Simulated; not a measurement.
# Run report: SiN$_{2}$H$_{6}$SO, molecular dynamics (part 1 of 3)

The run: molecular dynamics of SiN$_{2}$H$_{6}$SO. Method and program: RHF/6-31G*.

It belongs to a series of runs on one base structure; here: dynamics from the highest image of the converged band. Figures and captions count atoms from 1; the log counts them from 0 in places.

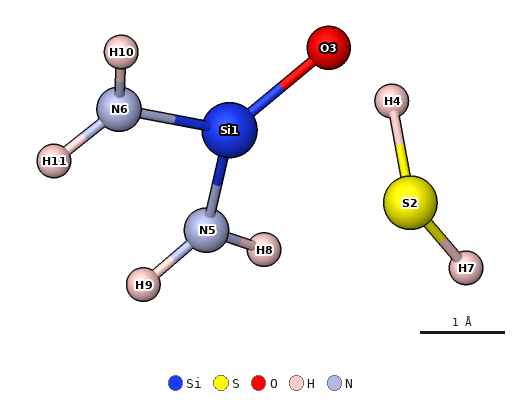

Figure 1. The structure as given in the input (ball-and-stick view, seen at a tilt; atoms are numbered from 1 in the order of the input).

Input file
```yaml
crystal:
  periodic: [false, false, false]
  atoms:
    - { symbol: Si, position_ang: [-0.519374, -0.226718, 0.009125] }
    - { symbol: S, position_ang: [1.259757, 1.626636, -1.363103] }
    - { symbol: O, position_ang: [-1.008136, 0.013546, -1.433834] }
    - { symbol: H, position_ang: [-0.054269, 0.834823, -1.754743] }
    - { symbol: "N", position_ang: [0.361511, -1.569297, 0.45931] }
    - { symbol: "N", position_ang: [-1.12223, 0.601704, 1.323974] }
    - { symbol: H, position_ang: [2.128774, 0.757432, -1.868848] }
    - { symbol: H, position_ang: [0.7509, -2.184922, -0.222175] }
    - { symbol: H, position_ang: [0.692202, -1.748911, 1.38224] }
    - { symbol: H, position_ang: [-1.665281, 1.429953, 1.20291] }
    - { symbol: H, position_ang: [-0.823852, 0.465857, 2.265145] }
basis:
  gaussian: { orbitals: "6-31G*" }
hamiltonian:
  xc: hf
md:
  timestep: 0.5
  n_steps: 200
  ensemble: nve
  temperature: 100.0
  initial_velocities: maxwell_boltzmann
  seed: 6390
```

Run on 2 threads of AMD EPYC (Zen 3), 16 GiB of memory available, shared host.

Command:
```bash
dft run input.yaml --threads 2 --pin off --max-ram 3072MiB --backend cpu --events-out ev --progress --plain --runs-dir out
```

Log
```
Engine: dft, x86_64-unknown-linux-gnu
Functional definition: HF
  exchange = exact_x
  correlation = 0
1001 factors; integrals over basis functions are off by at most 5.4e-4 eV
mean field evaluation 1: about -23770.2375 eV, gradient 4.9e1 eV
mean field evaluation 2: about -23770.3095 eV, gradient 5.0e1 eV
mean field evaluation 4: about -23775.1306 eV, gradient 4.7e0 eV
mean field evaluation 8: about -23775.1936 eV, gradient 3.1e-1 eV
mean field -23775.19405713 eV, -873.7222661942 hartree, gradient 1.2e-5 eV, S^2 0.000000; 0 other end points of the search recorded, 0 dependent functions left out
the calculation of the forces begins
reference -23775.19405713 eV, -873.7222661942 hartree; 29, 29 occupied and 66, 66 virtual orbitals, 1001 factors
md step     0: t =     0.00 fs  T =   100.0 K  F+E_penalty+E_count = -23775.19405713 eV  E_kin = 0.116334 eV  conserved = -23775.07772313 eV  (37 SCF iters)
these checks for a lower state are left out or cut short: starts, cluster_reference, orbital_swaps, neighbouring_geometries, increment
1001 factors; integrals over basis functions are off by at most 5.4e-4 eV
mean field evaluation 16: about -23775.1909 eV, gradient 1.1e-3 eV
mean field -23775.19090036 eV, -873.7221501851 hartree, gradient 2.7e-5 eV, S^2 0.000000; 0 other end points of the search recorded, 0 dependent functions left out
the calculation of the forces begins
reference -23775.19090036 eV, -873.7221501851 hartree; 29, 29 occupied and 66, 66 virtual orbitals, 1001 factors
md step     1: t =     0.50 fs  T =    97.4 K  F+E_penalty+E_count = -23775.19090036 eV  E_kin = 0.113267 eV  conserved = -23775.07763320 eV  (27 SCF iters)
[... from here on the SCF iterations and repeated set-up lines of each step are left out, up to the last step ...]
md step     2: t =     1.00 fs  T =    90.5 K  F+E_penalty+E_count = -23775.18274337 eV  E_kin = 0.105318 eV  conserved = -23775.07742488 eV  (27 SCF iters)
md step     3: t =     1.50 fs  T =    82.2 K  F+E_penalty+E_count = -23775.17280253 eV  E_kin = 0.095601 eV  conserved = -23775.07720113 eV  (27 SCF iters)
md step     4: t =     2.00 fs  T =    75.2 K  F+E_penalty+E_count = -23775.16455591 eV  E_kin = 0.087492 eV  conserved = -23775.07706347 eV  (27 SCF iters)
md step     5: t =     2.50 fs  T =    71.4 K  F+E_penalty+E_count = -23775.16015190 eV  E_kin = 0.083084 eV  conserved = -23775.07706813 eV  (28 SCF iters)
md step     6: t =     3.00 fs  T =    70.8 K  F+E_penalty+E_count = -23775.15952741 eV  E_kin = 0.082324 eV  conserved = -23775.07720315 eV  (28 SCF iters)
md step     7: t =     3.50 fs  T =    71.5 K  F+E_penalty+E_count = -23775.16059369 eV  E_kin = 0.083198 eV  conserved = -23775.07739562 eV  (27 SCF iters)
md step     8: t =     4.00 fs  T =    71.2 K  F+E_penalty+E_count = -23775.16038121 eV  E_kin = 0.082838 eV  conserved = -23775.07754308 eV  (27 SCF iters)
md step     9: t =     4.50 fs  T =    68.0 K  F+E_penalty+E_count = -23775.15664069 eV  E_kin = 0.079082 eV  conserved = -23775.07755891 eV  (28 SCF iters)
md step    10: t =     5.00 fs  T =    61.7 K  F+E_penalty+E_count = -23775.14918279 eV  E_kin = 0.071767 eV  conserved = -23775.07741623 eV  (29 SCF iters)
md step    11: t =     5.50 fs  T =    54.2 K  F+E_penalty+E_count = -23775.14027090 eV  E_kin = 0.063100 eV  conserved = -23775.07717107 eV  (28 SCF iters)
md step    12: t =     6.00 fs  T =    48.8 K  F+E_penalty+E_count = -23775.13372616 eV  E_kin = 0.056782 eV  conserved = -23775.07694421 eV  (29 SCF iters)
md step    13: t =     6.50 fs  T =    48.3 K  F+E_penalty+E_count = -23775.13306140 eV  E_kin = 0.056205 eV  conserved = -23775.07685591 eV  (29 SCF iters)
md step    14: t =     7.00 fs  T =    53.9 K  F+E_penalty+E_count = -23775.13965159 eV  E_kin = 0.062703 eV  conserved = -23775.07694868 eV  (28 SCF iters)
md step    15: t =     7.50 fs  T =    64.4 K  F+E_penalty+E_count = -23775.15209519 eV  E_kin = 0.074938 eV  conserved = -23775.07715721 eV  (28 SCF iters)
md step    16: t =     8.00 fs  T =    77.2 K  F+E_penalty+E_count = -23775.16721092 eV  E_kin = 0.089859 eV  conserved = -23775.07735219 eV  (27 SCF iters)
md step    17: t =     8.50 fs  T =    89.9 K  F+E_penalty+E_count = -23775.18201567 eV  E_kin = 0.104592 eV  conserved = -23775.07742365 eV  (34 SCF iters)
md step    18: t =     9.00 fs  T =   101.5 K  F+E_penalty+E_count = -23775.19542637 eV  E_kin = 0.118081 eV  conserved = -23775.07734529 eV  (35 SCF iters)
md step    19: t =     9.50 fs  T =   113.1 K  F+E_penalty+E_count = -23775.20871067 eV  E_kin = 0.131529 eV  conserved = -23775.07718172 eV  (34 SCF iters)
md step    20: t =    10.00 fs  T =   126.8 K  F+E_penalty+E_count = -23775.22453095 eV  E_kin = 0.147480 eV  conserved = -23775.07705120 eV  (34 SCF iters)
md step    21: t =    10.50 fs  T =   144.5 K  F+E_penalty+E_count = -23775.24514791 eV  E_kin = 0.168081 eV  conserved = -23775.07706729 eV  (34 SCF iters)
md step    22: t =    11.00 fs  T =   166.2 K  F+E_penalty+E_count = -23775.27068345 eV  E_kin = 0.193397 eV  conserved = -23775.07728620 eV  (35 SCF iters)
md step    23: t =    11.50 fs  T =   189.6 K  F+E_penalty+E_count = -23775.29826635 eV  E_kin = 0.220590 eV  conserved = -23775.07767617 eV  (34 SCF iters)
md step    24: t =    12.00 fs  T =   210.1 K  F+E_penalty+E_count = -23775.32254249 eV  E_kin = 0.244428 eV  conserved = -23775.07811419 eV  (37 SCF iters)
md step    25: t =    12.50 fs  T =   222.8 K  F+E_penalty+E_count = -23775.33757909 eV  E_kin = 0.259165 eV  conserved = -23775.07841379 eV  (35 SCF iters)
md step    26: t =    13.00 fs  T =   224.6 K  F+E_penalty+E_count = -23775.33968755 eV  E_kin = 0.261298 eV  conserved = -23775.07838938 eV  (35 SCF iters)
md step    27: t =    13.50 fs  T =   216.8 K  F+E_penalty+E_count = -23775.33012594 eV  E_kin = 0.252165 eV  conserved = -23775.07796077 eV  (35 SCF iters)
md step    28: t =    14.00 fs  T =   205.3 K  F+E_penalty+E_count = -23775.31613073 eV  E_kin = 0.238881 eV  conserved = -23775.07724965 eV  (35 SCF iters)
md step    29: t =    14.50 fs  T =   199.7 K  F+E_penalty+E_count = -23775.30889361 eV  E_kin = 0.232306 eV  conserved = -23775.07658767 eV  (36 SCF iters)
md step    30: t =    15.00 fs  T =   208.2 K  F+E_penalty+E_count = -23775.31853700 eV  E_kin = 0.242182 eV  conserved = -23775.07635515 eV  (35 SCF iters)
md step    31: t =    15.50 fs  T =   233.6 K  F+E_penalty+E_count = -23775.34852299 eV  E_kin = 0.271796 eV  conserved = -23775.07672653 eV  (35 SCF iters)
md step    32: t =    16.00 fs  T =   271.3 K  F+E_penalty+E_count = -23775.39315884 eV  E_kin = 0.315625 eV  conserved = -23775.07753427 eV  (35 SCF iters)
md step    33: t =    16.50 fs  T =   311.0 K  F+E_penalty+E_count = -23775.44012408 eV  E_kin = 0.361742 eV  conserved = -23775.07838162 eV  (35 SCF iters)
md step    34: t =    17.00 fs  T =   341.7 K  F+E_penalty+E_count = -23775.47638247 eV  E_kin = 0.397480 eV  conserved = -23775.07890198 eV  (35 SCF iters)
md step    35: t =    17.50 fs  T =   356.5 K  F+E_penalty+E_count = -23775.49373315 eV  E_kin = 0.414786 eV  conserved = -23775.07894738 eV  (35 SCF iters)
md step    36: t =    18.00 fs  T =   354.7 K  F+E_penalty+E_count = -23775.49119676 eV  E_kin = 0.412598 eV  conserved = -23775.07859827 eV  (35 SCF iters)
md step    37: t =    18.50 fs  T =   340.3 K  F+E_penalty+E_count = -23775.47393068 eV  E_kin = 0.395869 eV  conserved = -23775.07806147 eV  (35 SCF iters)
md step    38: t =    19.00 fs  T =   320.3 K  F+E_penalty+E_count = -23775.45014303 eV  E_kin = 0.372596 eV  conserved = -23775.07754688 eV  (36 SCF iters)
md step    39: t =    19.50 fs  T =   301.4 K  F+E_penalty+E_count = -23775.42785267 eV  E_kin = 0.350663 eV  conserved = -23775.07718919 eV  (35 SCF iters)
md step    40: t =    20.00 fs  T =   288.6 K  F+E_penalty+E_count = -23775.41274234 eV  E_kin = 0.335717 eV  conserved = -23775.07702568 eV  (35 SCF iters)
md step    41: t =    20.50 fs  T =   284.1 K  F+E_penalty+E_count = -23775.40750601 eV  E_kin = 0.330489 eV  conserved = -23775.07701658 eV  (35 SCF iters)
md step    42: t =    21.00 fs  T =   288.2 K  F+E_penalty+E_count = -23775.41241469 eV  E_kin = 0.335328 eV  conserved = -23775.07708640 eV  (36 SCF iters)
md step    43: t =    21.50 fs  T =   300.3 K  F+E_penalty+E_count = -23775.42646577 eV  E_kin = 0.349297 eV  conserved = -23775.07716874 eV  (36 SCF iters)
md step    44: t =    22.00 fs  T =   319.0 K  F+E_penalty+E_count = -23775.44840229 eV  E_kin = 0.371158 eV  conserved = -23775.07724446 eV  (35 SCF iters)
md step    45: t =    22.50 fs  T =   343.5 K  F+E_penalty+E_count = -23775.47700430 eV  E_kin = 0.399646 eV  conserved = -23775.07735861 eV  (38 SCF iters)
md step    46: t =    23.00 fs  T =   372.0 K  F+E_penalty+E_count = -23775.51040930 eV  E_kin = 0.432813 eV  conserved = -23775.07759660 eV  (36 SCF iters)
md step    47: t =    23.50 fs  T =   401.3 K  F+E_penalty+E_count = -23775.54486925 eV  E_kin = 0.466861 eV  conserved = -23775.07800873 eV  (35 SCF iters)
md step    48: t =    24.00 fs  T =   426.0 K  F+E_penalty+E_count = -23775.57409193 eV  E_kin = 0.495573 eV  conserved = -23775.07851927 eV  (36 SCF iters)
md step    49: t =    24.50 fs  T =   439.8 K  F+E_penalty+E_count = -23775.59048657 eV  E_kin = 0.511589 eV  conserved = -23775.07889750 eV  (36 SCF iters)
md step    50: t =    25.00 fs  T =   438.2 K  F+E_penalty+E_count = -23775.58865482 eV  E_kin = 0.509797 eV  conserved = -23775.07885792 eV  (36 SCF iters)
md step    51: t =    25.50 fs  T =   422.3 K  F+E_penalty+E_count = -23775.56957406 eV  E_kin = 0.491309 eV  conserved = -23775.07826525 eV  (36 SCF iters)
md step    52: t =    26.00 fs  T =   399.8 K  F+E_penalty+E_count = -23775.54243159 eV  E_kin = 0.465118 eV  conserved = -23775.07731388 eV  (36 SCF iters)
md step    53: t =    26.50 fs  T =   382.6 K  F+E_penalty+E_count = -23775.52160253 eV  E_kin = 0.445113 eV  conserved = -23775.07648962 eV  (36 SCF iters)
md step    54: t =    27.00 fs  T =   381.0 K  F+E_penalty+E_count = -23775.51945094 eV  E_kin = 0.443186 eV  conserved = -23775.07626512 eV  (36 SCF iters)
md step    55: t =    27.50 fs  T =   397.7 K  F+E_penalty+E_count = -23775.53939581 eV  E_kin = 0.462642 eV  conserved = -23775.07675365 eV  (36 SCF iters)
md step    56: t =    28.00 fs  T =   426.8 K  F+E_penalty+E_count = -23775.57416525 eV  E_kin = 0.496515 eV  conserved = -23775.07765063 eV  (36 SCF iters)
md step    57: t =    28.50 fs  T =   457.0 K  F+E_penalty+E_count = -23775.61013521 eV  E_kin = 0.531640 eV  conserved = -23775.07849557 eV  (36 SCF iters)
md step    58: t =    29.00 fs  T =   477.2 K  F+E_penalty+E_count = -23775.63414165 eV  E_kin = 0.555176 eV  conserved = -23775.07896521 eV  (36 SCF iters)
md step    59: t =    29.50 fs  T =   481.0 K  F+E_penalty+E_count = -23775.63854960 eV  E_kin = 0.559549 eV  conserved = -23775.07900061 eV  (36 SCF iters)
md step    60: t =    30.00 fs  T =   467.7 K  F+E_penalty+E_count = -23775.62276057 eV  E_kin = 0.544136 eV  conserved = -23775.07862476 eV  (35 SCF iters)
md step    61: t =    30.50 fs  T =   442.1 K  F+E_penalty+E_count = -23775.59235718 eV  E_kin = 0.514335 eV  conserved = -23775.07802211 eV  (35 SCF iters)
md step    62: t =    31.00 fs  T =   412.0 K  F+E_penalty+E_count = -23775.55663246 eV  E_kin = 0.479261 eV  conserved = -23775.07737131 eV  (35 SCF iters)
md step    63: t =    31.50 fs  T =   385.9 K  F+E_penalty+E_count = -23775.52577297 eV  E_kin = 0.448925 eV  conserved = -23775.07684764 eV  (35 SCF iters)
md step    64: t =    32.00 fs  T =   370.9 K  F+E_penalty+E_count = -23775.50803031 eV  E_kin = 0.431443 eV  conserved = -23775.07658755 eV  (29 SCF iters)
md step    65: t =    32.50 fs  T =   370.4 K  F+E_penalty+E_count = -23775.50754277 eV  E_kin = 0.430903 eV  conserved = -23775.07663946 eV  (28 SCF iters)
md step    66: t =    33.00 fs  T =   383.9 K  F+E_penalty+E_count = -23775.52354896 eV  E_kin = 0.446603 eV  conserved = -23775.07694592 eV  (27 SCF iters)
md step    67: t =    33.50 fs  T =   407.3 K  F+E_penalty+E_count = -23775.55125785 eV  E_kin = 0.473877 eV  conserved = -23775.07738115 eV  (38 SCF iters)
md step    68: t =    34.00 fs  T =   434.9 K  F+E_penalty+E_count = -23775.58379305 eV  E_kin = 0.505969 eV  conserved = -23775.07782450 eV  (36 SCF iters)
md step    69: t =    34.50 fs  T =   460.7 K  F+E_penalty+E_count = -23775.61411884 eV  E_kin = 0.535909 eV  conserved = -23775.07820996 eV  (35 SCF iters)
md step    70: t =    35.00 fs  T =   479.4 K  F+E_penalty+E_count = -23775.63618554 eV  E_kin = 0.557669 eV  conserved = -23775.07851644 eV  (36 SCF iters)
md step    71: t =    35.50 fs  T =   487.1 K  F+E_penalty+E_count = -23775.64539883 eV  E_kin = 0.566687 eV  conserved = -23775.07871151 eV  (36 SCF iters)
md step    72: t =    36.00 fs  T =   481.8 K  F+E_penalty+E_count = -23775.63916421 eV  E_kin = 0.560478 eV  conserved = -23775.07868657 eV  (35 SCF iters)
md step    73: t =    36.50 fs  T =   464.0 K  F+E_penalty+E_count = -23775.61822415 eV  E_kin = 0.539845 eV  conserved = -23775.07837952 eV  (36 SCF iters)
md step    74: t =    37.00 fs  T =   438.5 K  F+E_penalty+E_count = -23775.58792715 eV  E_kin = 0.510165 eV  conserved = -23775.07776236 eV  (36 SCF iters)
md step    75: t =    37.50 fs  T =   413.5 K  F+E_penalty+E_count = -23775.55812111 eV  E_kin = 0.481073 eV  conserved = -23775.07704763 eV  (36 SCF iters)
md step    76: t =    38.00 fs  T =   398.2 K  F+E_penalty+E_count = -23775.53980380 eV  E_kin = 0.463197 eV  conserved = -23775.07660663 eV  (35 SCF iters)
md step    77: t =    38.50 fs  T =   398.0 K  F+E_penalty+E_count = -23775.53966916 eV  E_kin = 0.462967 eV  conserved = -23775.07670182 eV  (35 SCF iters)
md step    78: t =    39.00 fs  T =   411.8 K  F+E_penalty+E_count = -23775.55632765 eV  E_kin = 0.479072 eV  conserved = -23775.07725594 eV  (36 SCF iters)
md step    79: t =    39.50 fs  T =   432.8 K  F+E_penalty+E_count = -23775.58140155 eV  E_kin = 0.503480 eV  conserved = -23775.07792150 eV  (36 SCF iters)
md step    80: t =    40.00 fs  T =   452.3 K  F+E_penalty+E_count = -23775.60452688 eV  E_kin = 0.526151 eV  conserved = -23775.07837542 eV  (36 SCF iters)
md step    81: t =    40.50 fs  T =   463.9 K  F+E_penalty+E_count = -23775.61816823 eV  E_kin = 0.539652 eV  conserved = -23775.07851607 eV  (36 SCF iters)
md step    82: t =    41.00 fs  T =   465.0 K  F+E_penalty+E_count = -23775.61936936 eV  E_kin = 0.540947 eV  conserved = -23775.07842204 eV  (36 SCF iters)
md step    83: t =    41.50 fs  T =   456.2 K  F+E_penalty+E_count = -23775.60887177 eV  E_kin = 0.530673 eV  conserved = -23775.07819861 eV  (35 SCF iters)
md step    84: t =    42.00 fs  T =   439.9 K  F+E_penalty+E_count = -23775.58968022 eV  E_kin = 0.511786 eV  conserved = -23775.07789441 eV  (35 SCF iters)
md step    85: t =    42.50 fs  T =   420.2 K  F+E_penalty+E_count = -23775.56632082 eV  E_kin = 0.488799 eV  conserved = -23775.07752154 eV  (36 SCF iters)
md step    86: t =    43.00 fs  T =   401.8 K  F+E_penalty+E_count = -23775.54455453 eV  E_kin = 0.467438 eV  conserved = -23775.07711662 eV  (29 SCF iters)
md step    87: t =    43.50 fs  T =   390.2 K  F+E_penalty+E_count = -23775.53070634 eV  E_kin = 0.453940 eV  conserved = -23775.07676679 eV  (29 SCF iters)
md step    88: t =    44.00 fs  T =   390.0 K  F+E_penalty+E_count = -23775.53023858 eV  E_kin = 0.453653 eV  conserved = -23775.07658517 eV  (27 SCF iters)
md step    89: t =    44.50 fs  T =   403.4 K  F+E_penalty+E_count = -23775.54596657 eV  E_kin = 0.469310 eV  conserved = -23775.07665699 eV  (27 SCF iters)
```

The run behind this (11 atoms in its input) needed 5.6 min of wall time on 2 threads of AMD EPYC 7R43 (Zen 3). The machine was shared with other jobs. The program was a development build.
